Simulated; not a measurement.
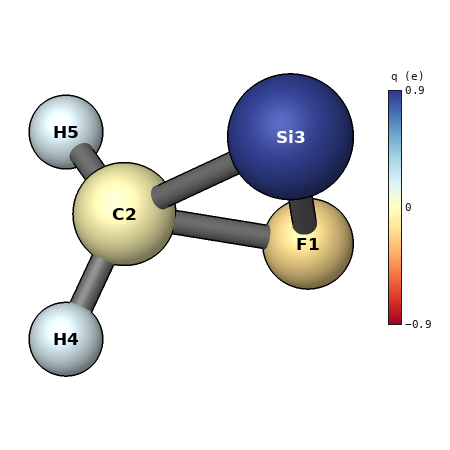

Atoms are coloured by their Mulliken charges. State: charge +1, singlet. Computed geometry: PBE-D4/def2-SVP optimisation. No frequency run is at hand to confirm it as a minimum. Method: RKS PBE-D4/def2-SVP.

List the Mulliken charges.

| atom | value (e) |
| --- | --- |
| F1 | −0.18 |
| C2 | −0.05 |
| Si3 | 0.86 |
| H4 | 0.19 |
| H5 | 0.19 |

Mulliken values depend strongly on the basis set and can even reverse the polarity of a bond.

Time and hardware: the run behind this (5 atoms in its input) took 24 s of wall time on 2 threads of Arm Neoverse V1. The host was shared, so the time is rough. The program was a development build.
